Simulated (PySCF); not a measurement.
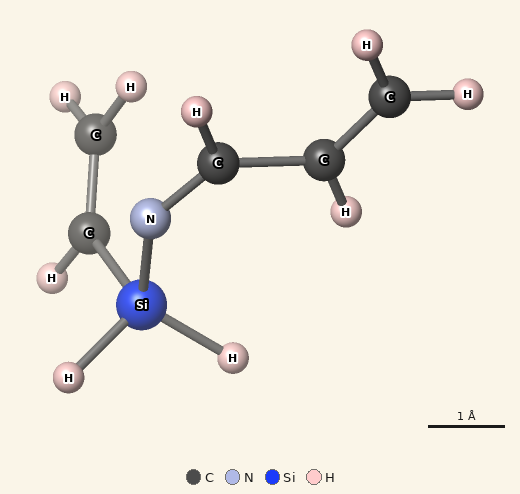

**Figure 1.** The structure as given in the input (ball-and-stick view, seen at a tilt). Bond lengths as drawn: C–C 1.32 to 1.45 Å, C–H 1.08 to 1.09 Å, C–N 1.26 Å, C–Si 1.89 Å, H–Si 1.46 to 1.48 Å and N–Si 1.71 Å.

# NMR shielding calculation, with input and output: C5H9NSi

- system: C5H9NSi
- method: GIAO OPBE/pcSseg-1 NMR shielding, non-relativistic, gas phase (PySCF 2.14.0)

The geometry comes from this level: GFN2-xTB. It belongs to a series of runs on one base structure; here: OPBE/pcSseg-1; aux def2-universal-jkfit; damp 0.3. Figures and captions count atoms from 1; the log counts them from 0 in places.

## Input file
```
{"job": {"kind": "nmr", "xc": "OPBE", "basis": "pcSseg-1", "pop": true, "scf": {"aux": "def2-universal-jkfit", "damp": 0.3}}, "charge": 0, "multiplicity": 1}
C     -3.067477     0.531548    -0.249314
C     -1.881277     0.089365     0.154323
C     -1.063524    -0.807263    -0.645257
N      0.078099    -1.250490    -0.361186
Si     1.218968    -1.029669     0.898889
C      2.444315     0.252946     0.259848
C      2.196166     1.141703    -0.686579
H     -3.484233     0.233024    -1.198287
H     -3.663497     1.204796     0.343647
H     -1.457329     0.392248     1.101977
H     -1.505098    -1.120722    -1.595679
H      1.832319    -2.353043     1.009578
H      0.758075    -0.577447     2.225678
H      3.420509     0.255054     0.729379
H      2.924968     1.868764    -1.015188
H      1.241419     1.178130    -1.188001
```

The first line tells a small driver script what to run in PySCF; the rest is the geometry in Å.

Command:
```bash
OMP_NUM_THREADS=1 python <driver script> task.json out
```

## What the program printed
```
damping 0.30 in the first 6 cycles
final grid: 127312 points
cycle   1  E = -539.8387668685  dE =  5.960e-01  |g| = 5.933e-01  |ddm| = 3.704e+00
cycle   2  E = -539.8353640882  dE =  3.403e-03  |g| = 6.292e-01  |ddm| = 1.287e+00
cycle   3  E = -539.7288554935  dE =  1.065e-01  |g| = 9.205e-01  |ddm| = 1.457e+00
cycle   4  E = -539.2674908282  dE =  4.614e-01  |g| = 1.525e+00  |ddm| = 2.831e+00
cycle   5  E = -538.6510391331  dE =  6.165e-01  |g| = 2.240e+00  |ddm| = 3.664e+00
cycle   6  E = -525.2943247472  dE =  1.336e+01  |g| = 5.126e+00  |ddm| = 1.239e+01
cycle   7  E = -456.9453790232  dE =  6.835e+01  |g| = 1.645e+01  |ddm| = 2.218e+01
cycle   8  E = -498.1087208514  dE = -4.116e+01  |g| = 9.465e+00  |ddm| = 1.560e+01
cycle   9  E = -527.1449304136  dE = -2.904e+01  |g| = 5.408e+00  |ddm| = 1.096e+01
cycle  10  E = -538.5296586435  dE = -1.138e+01  |g| = 2.234e+00  |ddm| = 5.828e+00
cycle  11  E = -539.3072784559  dE = -7.776e-01  |g| = 1.453e+00  |ddm| = 2.985e+00
cycle  12  E = -539.8368562254  dE = -5.296e-01  |g| = 6.380e-01  |ddm| = 2.005e+00
cycle  13  E = -539.9062817075  dE = -6.943e-02  |g| = 3.311e-01  |ddm| = 6.837e-01
cycle  14  E = -539.9327450219  dE = -2.646e-02  |g| = 9.129e-02  |ddm| = 3.306e-01
cycle  15  E = -539.9341797428  dE = -1.435e-03  |g| = 5.094e-02  |ddm| = 1.087e-01
cycle  16  E = -539.9348710777  dE = -6.913e-04  |g| = 1.524e-02  |ddm| = 4.958e-02
cycle  17  E = -539.9349280131  dE = -5.694e-05  |g| = 4.813e-03  |ddm| = 1.605e-02
cycle  18  E = -539.9349343267  dE = -6.314e-06  |g| = 1.097e-03  |ddm| = 5.095e-03
cycle  19  E = -539.9349346415  dE = -3.148e-07  |g| = 2.776e-04  |ddm| = 1.322e-03
cycle  20  E = -539.9349346650  dE = -2.351e-08  |g| = 7.626e-05  |ddm| = 4.371e-04
cycle  21  E = -539.9349346661  dE = -1.133e-09  |g| = 4.664e-05  |ddm| = 1.407e-04
cycle  22  E = -539.9349346667  dE = -6.187e-10  |g| = 1.110e-05  |ddm| = 5.296e-05
converged SCF energy = -539.9349346667

GIAO shielding tensors (ppm)
atom      isotropic    diamagn.    paramagn.     s11        s22        s33       span
  0 C       57.092     252.793    -195.702    -50.991     52.065    170.201    221.192
  1 C       53.064     259.079    -206.014    -50.267     58.734    150.726    200.994
  2 C       16.844     250.303    -233.459    -66.658      6.382    110.808    177.465
  3 N      -96.718     330.513    -427.232   -449.755   -112.952    272.552    722.306
  4 Si     414.007     884.197    -470.190    378.197    403.682    460.142     81.945
  5 C       56.978     261.327    -204.349    -48.580     45.345    174.170    222.750
  6 C       53.362     255.840    -202.477    -62.361     50.375    172.073    234.435
  7 H       25.644      30.398      -4.754     22.126     25.844     28.961      6.834
  8 H       25.355      29.101      -3.747     22.401     25.584     28.080      5.679
  9 H       25.236      34.769      -9.533     21.294     24.108     30.306      9.013
 10 H       22.438      31.279      -8.841     20.903     22.509     23.902      2.999
 11 H       26.025      29.565      -3.540     23.183     24.707     30.186      7.003
 12 H       25.805      30.820      -5.015     22.719     24.648     30.049      7.330
 13 H       25.214      29.162      -3.948     23.640     25.324     26.679      3.038
 14 H       25.112      28.898      -3.785     22.419     24.896     28.023      5.604
 15 H       25.895      35.026      -9.130     23.502     24.794     29.390      5.889
```

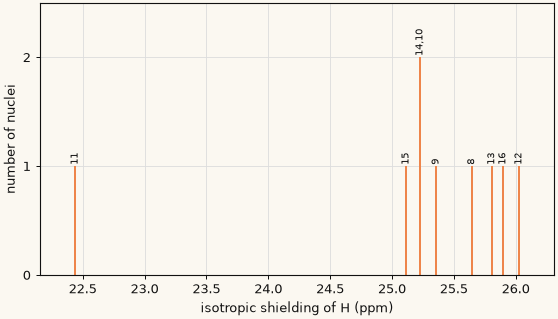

**Figure 2.** Isotropic shieldings of the hydrogen nuclei in this fixed geometry, labelled by atom number; shielding grows to the right, so chemical shift grows to the left. The least shielded is H11 (22.4 ppm), the most shielded H12 (26.0 ppm).

## Key numbers

```tsv
quantity	value
outcome	converged
total energy	−539.934935 hartree
HOMO	−5.44 eV
LUMO	−2.57 eV
dipole moment	2.25 D
isotropic shielding, C	16.8 to 57.1 ppm
isotropic shielding, N	−96.7 ppm
isotropic shielding, Si	414.0 ppm
isotropic shielding, H	22.4 to 26.0 ppm
hardware	1 CPU thread, shared host
wall time	53 s
peak memory	0.57 GiB
```

## Remarks

Settings noted for this run: OPBE/pcSseg-1; aux def2-universal-jkfit; damp 0.3.

Hardware used: one thread of Intel Xeon Platinum 8488C. The machine was shared with other jobs.
